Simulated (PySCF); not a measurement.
**C₃H₃N₃O, SMILES `O=Cn1cncn1`: what the electrons do**

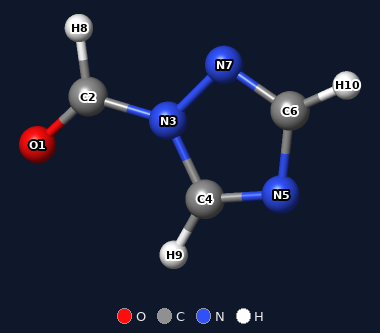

The molecule, with its atoms numbered as below. No frequency check shows the geometry to be a minimum.

Cartesian coordinates (Å):

```
O1       2.4551    0.3449    0.0000
C2       1.5911   -0.4778    0.0000
N3       0.2391   -0.1753    0.0000
C4      -0.3820    1.0481    0.0000
N5      -1.6678    0.8919    0.0000
C6      -1.8312   -0.4608    0.0000
N7      -0.7162   -1.1300    0.0000
H8       1.7441   -1.5679    0.0000
H9       0.1556    1.9734    0.0000
H10     -2.7940   -0.9285    0.0000
```

Part 1: Bonding charge

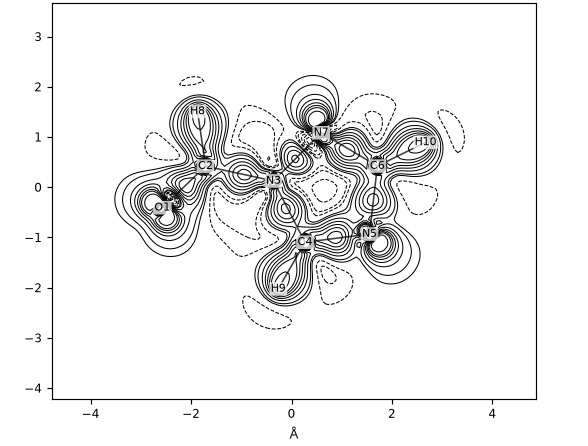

Deformation density (molecule less spherical, spin-averaged free atoms) in the molecular plane; contours at ±0.05 to ±0.8 e/Å³; solid lines: gain, dashed lines: loss.

Computed with PySCF, PBE0/6-311G**, geometry: GFN2-xTB.

**Describe the bonding that the map shows.**

The five largest and four smallest: C4–H9: +0.81 e/Å³ at the bond critical point (bond length 1.07 Å, Mayer order 1.0). C6–H10: +0.80 e/Å³ at the bond critical point (bond length 1.07 Å, Mayer order 1.0). C2–H8: +0.80 e/Å³ at the bond critical point (bond length 1.10 Å, Mayer order 0.9). O1–C2: +0.64 e/Å³ at the bond critical point (bond length 1.19 Å, Mayer order 2.0). C4–N5: +0.62 e/Å³ at the bond critical point (bond length 1.29 Å, Mayer order 1.6). N5–C6: +0.48 e/Å³ at the bond critical point (bond length 1.36 Å, Mayer order 1.3). N3–N7: +0.39 e/Å³ at the bond critical point (bond length 1.35 Å, Mayer order 1.1). C2–N3: +0.33 e/Å³ at the bond critical point (bond length 1.39 Å, Mayer order 1.0). N3–C4: +0.31 e/Å³ at the bond critical point (bond length 1.37 Å, Mayer order 1.1). In all, 2.5 electrons gather in the regions of gain relative to the promolecule.

**Where do the Hirshfeld charges lie?**

The highest Hirshfeld charge is on C2 (+0.17 e), the lowest on O1 (−0.22 e).

```tsv
atom	charge (e)
O1	−0.22
C2	+0.17
N3	+0.04
C4	+0.07
N5	−0.19
C6	+0.05
N7	−0.14
H8	+0.07
H9	+0.08
H10	+0.08
```

Part 2: Local ionisation energy

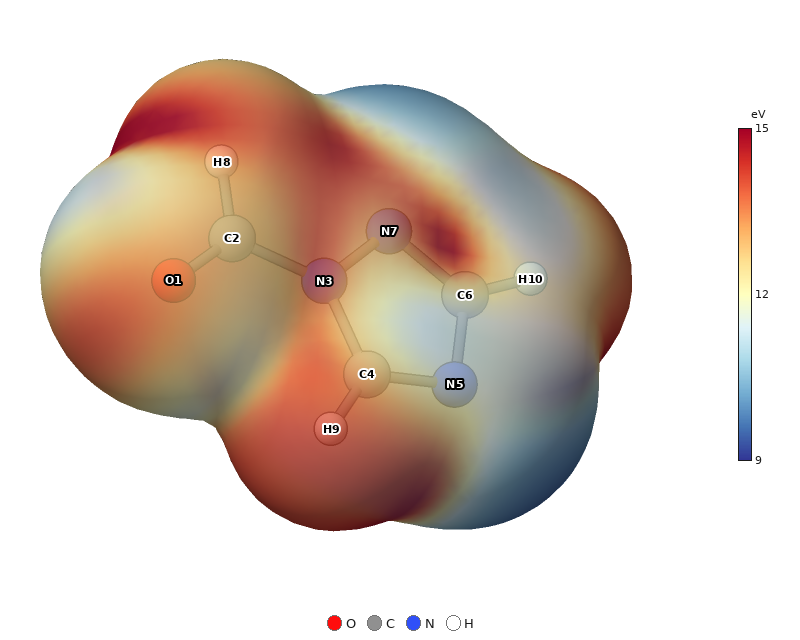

Average local ionisation energy on the surface of electron density 0.001 a.u.

**Where are the most loosely bound electrons on this surface?**

The lowest value is 9.5 eV, 1.9 Å from N5. Further minima include 10.1 eV, 1.9 Å from N7; 11.2 eV, 1.8 Å from O1; 11.6 eV, about equally far (1.8 Å) from O1 and H9. For comparison, the highest occupied orbital lies at −8.4 eV.

**What volume does the surface enclose, and what is the dipole moment?**

About 108 Å³; the dipole moment is 0.8 D.

Part 3: The π system

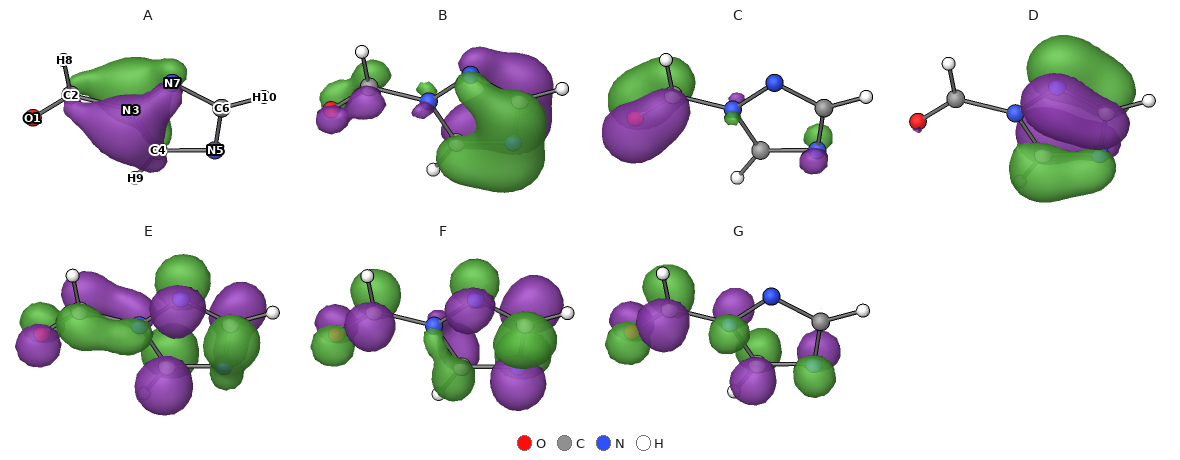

Natural orbitals of the π active space, CASSCF(8,7), singlet state, in order of falling occupation.

PySCF calculation, 6-311G** basis, gas phase; geometry: GFN2-xTB.

**What are the natural occupation numbers?**

A 1.99, B 1.95, C 1.93, D 1.91, E 0.09, F 0.06, G 0.06.

**How multiconfigurational is the state?**

The leading determinant weighs 0.90; the effective number of unpaired electrons, Σ n²(2−n)², is 0.11; the most occupied of the weakly occupied orbitals holds 0.09 e, as in an ordinary closed-shell π system. The active space lowers the energy by 2.41 eV against Hartree–Fock.

**Where does the lowest triplet lie relative to the singlet, at this geometry and within this active space?**

4.88 eV above it by strongly contracted NEVPT2 (+4.50 eV by CASSCF); a small basis tends to put such gaps a few tenths of an eV too high. This is a vertical energy for π states alone; a state that uses lone pairs or σ orbitals may lie lower.

Of two timed runs behind this (inputs of 10 atoms), the shorter took 56 s of wall time and the longer 2.9 min, on one thread of Intel Xeon at 2.5 GHz (Skylake/Cascade Lake). The hosts were shared with other jobs.
